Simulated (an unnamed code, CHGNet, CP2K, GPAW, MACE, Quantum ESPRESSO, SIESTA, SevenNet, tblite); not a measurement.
# SIESTA runs on twisted Janus MoSSe bilayer, 87.80° (78 atoms)

Wanted: SIESTA inputs and outputs for twisted Janus MoSSe bilayer, 87.80° (78 atoms), checked against a plane-wave reference.

Calculated with SIESTA 5.4.2; the method is named at each step.

## Step 1: Set-up

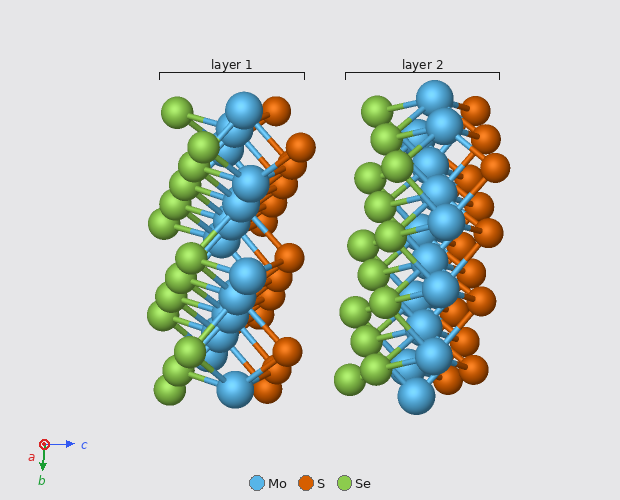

Start, viewed from the side, with the c axis across the page; molybdenum blue, sulfur orange, selenium green. Some periodic images of atoms are drawn too.

The cell holds 78 atoms: 26 Mo, 26 S and 26 Se. Its edges and angles: a = 11.610 Å, b = 11.610 Å, c = 21.660 Å, α = 90.0°, β = 90.0°, γ = 120.0°. It derives from MoSeS (Janus MoSSe). Janus MoSSe (a = 3.22 Å) under Janus MoSSe (a = 3.22 Å), bilayer, commensurate cell of 13 unit cells a layer, twist 87.80 deg; facing planes 3.2 Å apart; 12 Å of vacuum; layers as built, displaced by a Gaussian of 0.01 Å. Then every atom was moved at random, 0.02 Å r.m.s. a Cartesian component. Regions: layer 1, 39 atoms (13 Mo, 13 S and 13 Se); layer 2, 39 atoms (13 Mo, 13 S and 13 Se). Vacuum lies along c.

The yardstick, on the same geometry:

```
method                                           : Kohn-Sham DFT, PBE, SSSP efficiency 1.3.0 pseudopotentials, plane waves (Quantum ESPRESSO 7.5); sssp-pbe-1.3.0-efficiency, cutoffs 45/360 Ry, Γ point
r.m.s. force component                           : 0.451 eV/Å
longest force                                    : 1.866 eV/Å
gap (highest filled to lowest empty level) : 1.135 eV
time                                             : 38 min on 1 thread of Arm Neoverse V1, shared host
CPU time                                         : 38 min
```

## Step 2: PBE, DZP, shift 0.01 Ry, mesh 300 Ry

Method: Kohn-Sham DFT, PBE, PseudoDojo 0.4.1 norm-conserving pseudopotentials (converted to PSML), numerical atomic orbitals (DZP), diagonalisation.

The .psml files are PseudoDojo norm-conserving potentials that we converted to this format, checked against plane waves on the same files for H, C, O, Si, Ge and Ca alone.

input.fdf

```
SystemLabel cell
NumberOfAtoms 78
NumberOfSpecies 3
%block ChemicalSpeciesLabel
  1 42 Mo
  2 16 S
  3 34 Se
%endblock ChemicalSpeciesLabel
LatticeConstant 1.0 Ang
%block LatticeVectors
  11.60990 0.00000 0.00000
  -5.80495 10.05447 0.00000
  0.00000 0.00000 21.66000
%endblock LatticeVectors
PAO.BasisSize DZP
PAO.EnergyShift 0.01 Ry
XC.Functional GGA
XC.Authors PBE
MeshCutoff 300 Ry
%block kgrid_Monkhorst_Pack
  1 0 0 0.0
  0 1 0 0.0
  0 0 1 0.0
%endblock kgrid_Monkhorst_Pack
SolutionMethod diagon
OccupationFunction FD
ElectronicTemperature 580 K
SCF.Mixer.Method Pulay
SCF.Mixer.Weight 0.15
SCF.Mixer.History 8
SCF.Mix Hamiltonian
MaxSCFIterations 300
SCF.DM.Tolerance 1e-04
SCF.H.Tolerance 1.0e-3 eV
WriteForces T
Write.HirshfeldPop T
Write.VoronoiPop T
Write.DM F
Write.H F
XML.Write F
AtomicCoordinatesFormat Fractional
%block AtomicCoordinatesAndAtomicSpecies
  0.12845 0.18105 0.35639 1
  0.18023 0.05365 0.42721 2
  0.17859 0.05693 0.27689 3
  0.20275 0.48291 0.35538 1
  0.25298 0.35678 0.42586 2
  0.25631 0.36057 0.27833 3
  0.28350 0.79606 0.35677 1
  0.33404 0.66486 0.42707 2
  0.33379 0.66660 0.27620 3
  0.35819 0.10158 0.35553 1
  0.40671 0.97418 0.42692 2
  0.41153 0.97448 0.27831 3
  0.43308 0.40919 0.35550 1
  0.48728 0.28099 0.42715 2
  0.48607 0.28112 0.27801 3
  0.51302 0.71748 0.35750 1
  0.56600 0.58884 0.42311 2
  0.56349 0.58999 0.27598 3
  0.58808 0.02624 0.35496 1
  0.63660 0.89505 0.42613 2
  0.64014 0.89678 0.27658 3
  0.66701 0.33452 0.35464 1
  0.71968 0.20147 0.42555 2
  0.71671 0.20483 0.27674 3
  0.74706 0.64205 0.35324 1
  0.78926 0.51116 0.42637 2
  0.79455 0.51037 0.27659 3
  0.82253 0.95149 0.35430 1
  0.87444 0.82194 0.42719 2
  0.87486 0.82124 0.27883 3
  0.89659 0.25426 0.35438 1
  0.95040 0.13005 0.42398 2
  0.94783 0.12759 0.27599 3
  0.97268 0.56057 0.35394 1
  0.02169 0.43500 0.42660 2
  0.02434 0.43932 0.27633 3
  0.05233 0.87508 0.35530 1
  0.10308 0.74253 0.42525 2
  0.10330 0.74250 0.27877 3
  0.83617 0.84216 0.65308 1
  0.78713 0.66079 0.72289 2
  0.78853 0.66373 0.57670 3
  0.91590 0.61178 0.65259 1
  0.86303 0.42660 0.72308 2
  0.86494 0.43599 0.57454 3
  0.14940 0.92047 0.65367 1
  0.09579 0.73816 0.72279 2
  0.09753 0.73644 0.57199 3
  0.76135 0.07234 0.65175 1
  0.71350 0.89544 0.72182 2
  0.71048 0.89288 0.57345 3
  0.99541 0.38125 0.65040 1
  0.93990 0.20255 0.72287 2
  0.93756 0.19681 0.57379 3
  0.22518 0.68634 0.65365 1
  0.17106 0.51344 0.72326 2
[... 18 atom lines left out ...]
  0.55962 0.35479 0.57339 3
  0.68737 0.30246 0.65336 1
  0.63720 0.12409 0.72317 2
  0.63344 0.12298 0.57226 3
%endblock AtomicCoordinatesAndAtomicSpecies
```

Launch:

```sh
> OMP_NUM_THREADS=1 mpirun -np 2 siesta < input.fdf > output.txt
```

Log:

```text
Version         : 5.4.2
reinit: System Name:
reinit: System Label: cell
initatom: Reading input for the pseudopotentials and atomic orbitals ----------
Species number:   1 Atomic number:   42 Label: Mo
Species number:   2 Atomic number:   16 Label: S
Species number:   3 Atomic number:   34 Label: Se
Ground state valence configuration (from tables):   5s01  5p00  4d05  4f00
Ground state valence configuration (from tables):   3s02  3p04  3d00  4f00
Ground state valence configuration (from tables):   4s02  4p04  4d00  4f00
---- Processing specs for species: Mo
GGA--PBE XC_GGA_X_PBE--XC_GGA_C_PBE pb
Semicore shell(s) with  8 electrons included in the valence for Mo
---- Processing specs for species: S
GGA--PBE XC_GGA_X_PBE--XC_GGA_C_PBE pb
---- Processing specs for species: Se
GGA--PBE XC_GGA_X_PBE--XC_GGA_C_PBE pb
Semicore shell(s) with 10 electrons included in the valence for Se
Semicore shell(s): 4s 4p
Fallback to non-perturbative polarization scheme for Mo
Please see the manual if this is not desired in principle
Semicore shell(s): 3d
Fallback to non-perturbative polarization scheme for Se
Please see the manual if this is not desired in principle
Mo pseudopotential only contains V_ls up to l=2 -- lmxkb reset.
S pseudopotential only contains V_ls up to l=2 -- lmxkb reset.
Se pseudopotential only contains V_ls up to l=2 -- lmxkb reset.
Using PAO.SplitTailNorm
%block ChemicalSpeciesLabel
    1   42 Mo                      # Species index, atomic number, species label
    2   16 S                       # Species index, atomic number, species label
    3   34 Se                      # Species index, atomic number, species label
%endblock ChemicalSpeciesLabel
%block PAO.Basis                 # Define Basis set
Mo                    5                    # Species label, number of l-shells
 n=4   0   1                         # n, l, Nzeta
   2.931
   1.000
 n=5   0   2                         # n, l, Nzeta
   7.780      5.825
   1.000      1.000
 n=4   1   1                         # n, l, Nzeta
   3.346
[...]
5.681      3.889
[...]
S                     2                    # Species label, number of l-shells
[...]
n=3   1   2 P   1                   # n, l, Nzeta, Polarization, NzetaPol
[...]
Se                    4                    # Species label, number of l-shells
[...]
5.831      4.139
   1.000      1.000
 n=3   2   1                         # n, l, Nzeta
[...]
n=4   2   1                         # n, l, Nzeta
   5.831
   1.000
%endblock PAO.Basis
coor:   Atomic-coordinates input format  =     Fractional
siesta: System type = slab
initatomlists: Number of atoms, orbitals, and projectors:     78  1300  1404
siesta: ******************** Simulation parameters ****************************
Total number of electrons:   936.000000
Total ionic charge:   936.000000
 Kpoints in:            1 . Kpoints trimmed:            1
siesta: k-grid: Number of k-points = 1
siesta: k-points from Monkhorst-Pack grid
siesta: k-cutoff (effective) =     5.805 Ang
siesta: k-point supercell and displacements
siesta: k-grid:     1     0     0      0.000
siesta: k-grid:     0     1     0      0.000
siesta: k-grid:     0     0     1      0.000
                     ====================================
                        Single-point calculation
                     ====================================
outcell: Unit cell vectors (Ang):
       11.609900    0.000000    0.000000
       -5.804950   10.054470    0.000000
        0.000000    0.000000   21.660000
outcell: Cell vector modules (Ang)   :   11.609900   11.609901   21.660000
outcell: Cell angles (23,13,12) (deg):     90.0000     90.0000    120.0000
outcell: Cell volume (Ang**3)        :   2528.4019
Gamma-point calculation with multiply-connected orbital pairs
Gamma-point calculation with multiply-connected orbital pairs
Folding of H and S implicitly performed
Folding of H and S implicitly performed
new_DM -- step:     1
Initializing Density Matrix...
Attempting to read DM from file... Failed...
DM filled with atomic data:
InitMesh: MESH = 108 x 108 x 240 = 2799360
InitMesh: Mesh cutoff (required, used) =   300.000   318.883 Ry
stepf: Fermi-Dirac step function
        iscf     Eharris(eV)        E_KS(eV)     FreeEng(eV)     dDmax    Ef(eV) dHmax(eV)
   scf:    1  -142144.864919  -142938.589581  -142938.589586  0.807232 -1.752395 25.448158
   scf:    2  -143390.010988  -143267.845452  -143267.845463  0.354350 -3.295303  5.602721
   scf:    3  -143287.570330  -143281.937797  -143281.937837  0.097261 -3.564899  1.298698
[...]
scf:   15  -143287.048248  -143287.048246  -143287.048268  0.000100 -3.701140  0.001218
   scf:   16  -143287.048247  -143287.048247  -143287.048270  0.000044 -3.700990  0.000817
SCF Convergence by DM+H criterion
max |DM_out - DM_in|         :     0.0000436335
max |H_out - H_in|      (eV) :     0.0008167686
SCF cycle converged after 16 iterations
Using DM_out to compute the final energy and forces
siesta: E_KS(eV) =          -143287.0482
siesta: E_KS - E_eggbox =   -143287.0482
siesta: Atomic forces (eV/Ang):
     1   -0.067016   -0.227907    0.205180
     2    0.061310   -0.123746    0.011090
     3    0.469225   -0.427537   -1.174332
[...]
77   -0.254858   -0.123984    0.364462
    78    0.016793    0.211432   -0.745704
----------------------------------------
   Tot   -0.022497   -0.020034   -0.003902
----------------------------------------
   Max    2.419690
   Res    0.712400    sqrt( Sum f_i^2 / 3N )
----------------------------------------
   Max    2.419690    constrained
Stress tensor Voigt[x,y,z,yz,xz,xy] (kbar):      -29.15      -29.48      -45.87       -0.31        0.13       -0.01
(Free)E + p*V (eV/cell)  -143232.0780
Target enthalpy (eV/cell)  -143287.0483
siesta: Program's energy decomposition (eV):
siesta: Ebs     =    -27644.089197
siesta: Eions   =    192365.429382
siesta: Ena     =     31040.831529
siesta: Ekin    =     74197.797431
siesta: Enl     =    -30563.460491
siesta: DEna    =      1080.734266
siesta: DUscf   =        37.173313
siesta: Ex      =    -25056.945805
siesta: Ec      =     -1657.749108
siesta: Exc     =    -26714.694913
siesta: Eharris =   -143287.048247
siesta: Etot    =   -143287.048247
siesta: FreeEng =   -143287.048270
siesta: Final energy (eV):
siesta:  Band Struct. =  -27644.089197
siesta:       Kinetic =   74197.797431
siesta:       Hartree =  285681.632452
siesta:         Exch. =  -25056.945805
siesta:         Corr. =   -1657.749108
siesta:   Exch.-corr. =  -26714.694913
siesta:  Ion-electron = -651399.549805
siesta:       Ion-ion =  174947.766588
siesta:         Total = -143287.048247
siesta:         Fermi =      -3.700990
siesta: Stress tensor (static) (eV/Ang**3):
siesta:    -0.018196   -0.000008    0.000079
siesta:    -0.000008   -0.018399   -0.000194
siesta:     0.000079   -0.000194   -0.028629
siesta: Cell volume =       2528.401935 Ang**3
siesta: Pressure (static):
siesta:                Solid            Molecule  Units
siesta:           0.00023679          0.00014442  Ry/Bohr**3
siesta:           0.02174112          0.01326030  eV/Ang**3
siesta:          34.83311154         21.24533938  kBar
    Orbital volume contribution        =          51.573717 eV
    (Free)E + p_basis*V_orbitals       =     -143235.474552 eV
    (Free)Eharris+ p_basis*V_orbitals  =     -143235.474553 eV
siesta: Electric dipole (a.u.)  =   -0.000000   -0.000000   -2.665296
siesta: Electric dipole (Debye) =   -0.000000   -0.000000   -6.774507
Hirshfeld Atomic Populations:
Atom #   charge [q] valence [e]  Species
     1     0.226730   13.773270  Mo
     2    -0.144563    6.144563  S
     3    -0.077739   16.077739  Se
     4     0.222891   13.777109  Mo
     5    -0.145349    6.145349  S
     6    -0.076906   16.076906  Se
     7     0.229973   13.770027  Mo
     8    -0.148801    6.148801  S
     9    -0.073689   16.073689  Se
[...]
--------------------
 Total    -0.000067
Voronoi Atomic Populations:
Atom #   charge [q] valence [e]  Species
[...]
73     0.275482   13.724518  Mo
    74    -0.190405    6.190405  S
    75    -0.087836   16.087836  Se
    76     0.283217   13.716783  Mo
    77    -0.190394    6.190394  S
    78    -0.084694   16.084694  Se
--------------------
 Total    -0.000068
```

Banners, paths, timers and routine set-up lines are dropped from the logs unmarked, and long logs keep their key lines alone; longer cuts are marked.

Against the reference:

```yaml
r_m_s_force_component: 0.7124 eV/Å
r_m_s_difference_of_force_components: 434.2 meV/Å
longest_difference_of_force_vectors: 1171 meV/Å
force_difference_over_r_m_s_force: 96.27 %
slope_of_forces_against_the_reference_s: 1.284
correlation_of_force_components: 0.813
spacing_of_highest_filled_and_lowest_empty_level: 1.225 eV
gap_difference: 0.0898 eV
```

This run lies far from the reference in forces at the same functional. Basis and potentials both differ; the latter hold 936 valence electrons against the reference's 676.

Length of the force difference by element (eV/Å):

| element | atoms | mean | most |
| --- | --- | --- | --- |
| Mo | 26 | 0.84 | 1.00 |
| S | 26 | 0.15 | 0.22 |
| Se | 26 | 0.98 | 1.2 |

Levels nearest the highest filled one (eV from it): -0.86, -0.85, -0.84, -0.82, -0.52, -0.50, -0.48, -0.48, -0.45, -0.42, -0.39, 0.00, 1.23, 1.24, 1.26, 1.27, 1.29, 1.32, 1.39, 1.40, 1.42, 1.44, 1.44, 1.45.

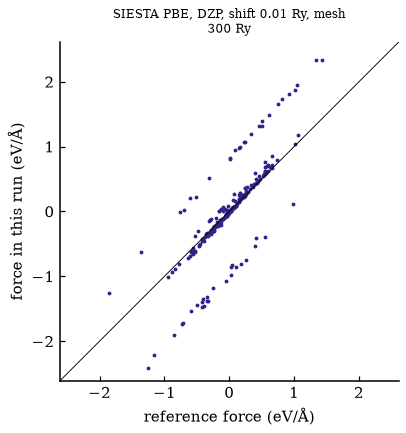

Force components against those of the reference; the line marks equality.

The surroundings of S29, picked at random, nearest first, numbered as they follow in the input and with coordinates relative to it.

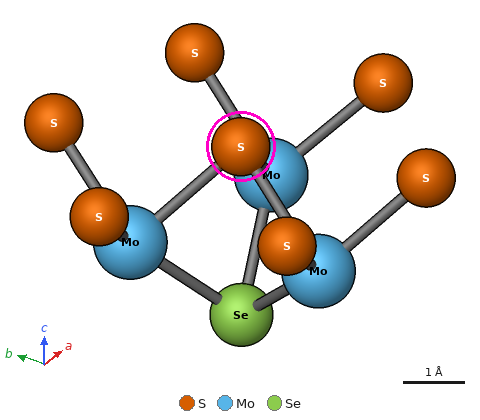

The atoms of the table, within 3.3 Å (arrows a, b, c point along x, y, z); some may hide others; the central atom is ringed.

| atom | x | y | z | distance (Å) | bonds | Hirshfeld charge (e) | Fx | Fy | Fz (eV/Å) |
| --- | --- | --- | --- | --- | --- | --- | --- | --- | --- |
| S29 | 0.00 | 0.00 | 0.00 | 0.00 | 3 | -0.14 | -0.29 | -0.04 | -0.31 |
| Mo37 | 1.76 | 0.53 | -1.56 | 2.41 | 6 | 0.23 | 0.54 | -0.17 | 1.49 |
| Mo28 | -1.35 | 1.30 | -1.58 | 2.45 | 6 | 0.22 | -0.34 | -0.81 | 1.65 |
| Mo25 | -0.43 | -1.81 | -1.60 | 2.45 | 6 | 0.23 | -0.51 | -0.30 | 1.82 |
| S2 | 2.21 | 2.33 | 0.00 | 3.21 | 3 | -0.14 | 0.06 | -0.12 | 0.01 |
| Se30 | 0.01 | -0.01 | -3.21 | 3.21 | 3 | -0.08 | -0.23 | 0.29 | -2.21 |
| S38 | 3.12 | -0.80 | -0.04 | 3.22 | 3 | -0.14 | -0.33 | -0.06 | -0.13 |
| S32 | -0.91 | 3.10 | -0.07 | 3.23 | 3 | -0.15 | -0.24 | -0.33 | 0.77 |
| S26 | 0.82 | -3.12 | -0.02 | 3.23 | 3 | -0.14 | 0.57 | 0.26 | -0.14 |
| S17 | -2.23 | -2.34 | -0.09 | 3.23 | 3 | -0.15 | 0.25 | 0.02 | 0.86 |
| S20 | -3.19 | 0.74 | -0.02 | 3.27 | 3 | -0.15 | 0.38 | 0.57 | 0.03 |

Forces lie 96 % from the reference's.

## Step 3: Outcome

| Item | Value |
| --- | --- |
| force difference from the reference | SIESTA PBE, DZP, shift 0.01 Ry, mesh 300 Ry, 96 % |

What this shows: The PBE run in local orbitals differs by 96 % (SIESTA PBE, DZP, shift 0.01 Ry, mesh 300 Ry); basis, grid and potentials can all enter, and differences of this size make the forces unusable. At the same functional, the gap of SIESTA PBE, DZP, shift 0.01 Ry, mesh 300 Ry lies 0.09 eV above the reference's 1.14 eV. These are spacings on the run's k-points, which needn't hold the band edges. The potentials hold different valence shells: 676 electrons in the reference, 936 in SIESTA; this bears on differences. The reference's PBE has no dispersion term, which matters for the binding between molecules or layers. The electronic-structure runs sample only Γ, in a cell whose shortest periodic width is 10 Å.

[Also dropped from logs without a mark: logging warnings of Python, and SIESTA's first energy breakdown and zero terms.]

[Logs are printed without paths, hosts, clocks, repeated set-up lines and the standing remarks that a program may print on its own settings, such as how far it seeks lower states.]

[Hosts, paths, dates, database ids (printed as entryN), source tags and the programs' standing remarks are cut or masked in the printed files.]
